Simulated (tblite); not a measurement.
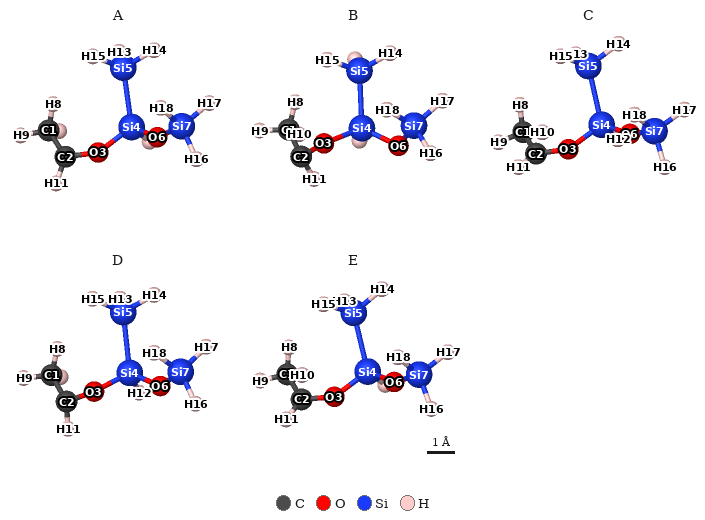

5 geometries from one relaxation of C$_{2}$H$_{11}$O$_{2}$Si$_{3}$ (multiplicity 2), in shuffled order. Style: ball-and-stick. Shown at a tilt.

Computed with tblite, GFN2-xTB geometry optimisation, gas phase. 

**Put them in the order of the run, from the start to the converged end.**

B, D, A, E, C. They are steps 0, 12, 31, 62, 112, at +35.4 kcal/mol, +8.32 kcal/mol, +1.54 kcal/mol, +0.53 kcal/mol relative to the last. After 112 geometry steps the energy has fallen by 35.4 kcal/mol. The largest move after the best rigid fit is that of H11, 1.71 Å. Largest moves by element: H 1.71 Å, O 0.67 Å, Si 0.38 Å, C 0.22 Å. Near-neighbour distances that change, for instance: Si4–Si7 2.865 → 3.193 Å, O3–Si4 1.735 → 1.628 Å, Si4–Si5 2.197 → 2.298 Å, O6–Si7 1.705 → 1.613 Å. Among the angles between lasting bonds that change: Si4–O6–Si7 115.4° → 162.3°, C2–O3–Si4 109.3° → 134.5°, C1–C2–H11 111.2° → 121.9°. Groups turn about O3–Si4 by about 55°, Si4–Si5 by about 35°, Si4–O6 by about 20°.

Timing: the GFN2-xTB geometry optimisation behind this (18 atoms in its input) took 3.4 s of wall time on one thread of Intel Xeon at 2.5 GHz, with a peak memory of 0.18 GiB. The host was shared with other jobs.
